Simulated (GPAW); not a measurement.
# Eigenchannels: BN in line between two Zr chains

The transmission of BN in line between two Zr chains is taken apart here into eigenchannels, independent ways through the junction (PBE in GPAW, DZP basis). They are numbered by size at each energy, so that one number can stand for different waves at different energies. The atoms stand where they were built, without relaxation. Both spins are treated alike.

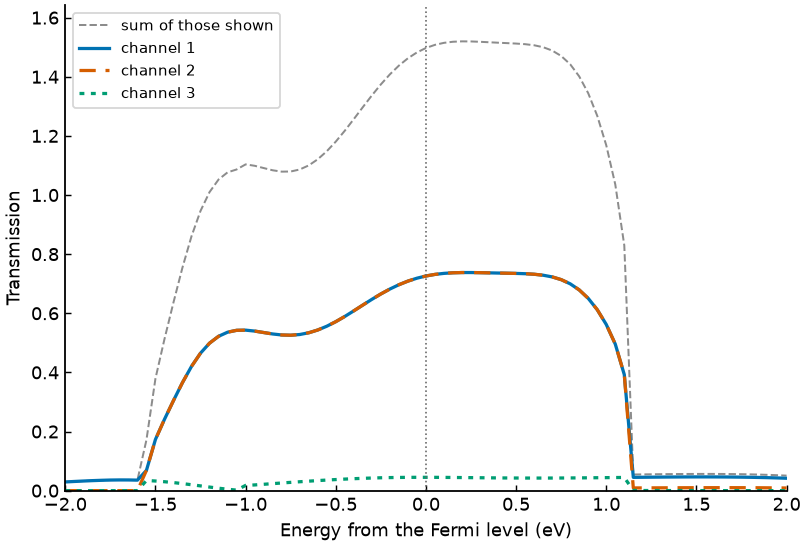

At the Fermi level channel 1, channel 2 and channel 3 pass 0.73, 0.73 and 0.05 of an electron wave for each spin. In this window channel 2 passes more than a tenth only between −1.50 and 1.10 eV. The leads are straight, evenly spaced chains, which a free chain of such atoms needn't be.

Unless a measurement is named, the values are calculated.

Measured cost: 4.6 min on 1 thread of Arm Neoverse V1, shared host (GPAW, transmission, PBE, LCAO, Zr12BN, 14 atoms, k-mesh 1×1×3, basis dzp, transverse mesh 1×1).
